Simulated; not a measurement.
# Where in k electrons pass: Pt(111) with the stacking steps - - - -

Electrons pass Pt(111) with the stacking steps - - - - along the stacking direction (PBE). Each point is one wave vector in the plane, which is kept on the way through; one spin is counted, at the Fermi level. The mesh has 18 × 18 points. The atoms stand where they were built, without relaxation. Spin–orbit coupling is left out.

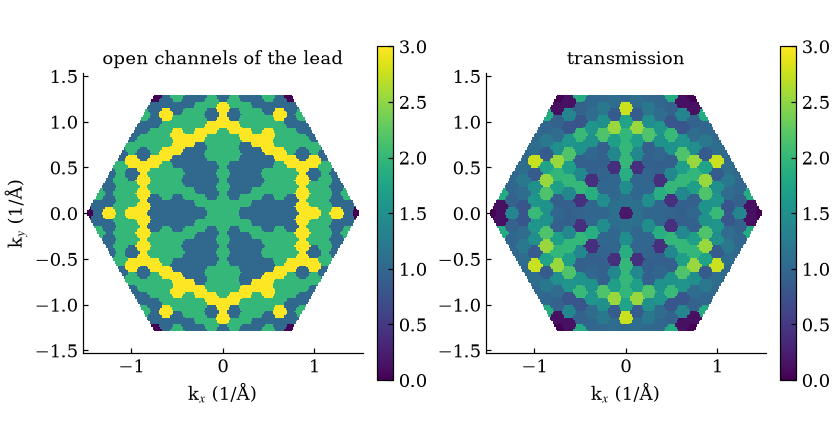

Averaged over the zone the lead offers 1.79 channels a cell and 1.3 pass, 72 %.

Values given without a source come from calculations.

Measured cost: 73 s on 4 threads of Arm Neoverse V1, shared host (SCF and transmission, PBE, Pt, 17 atoms, k-mesh 10×10×1, cutoff 420 eV).
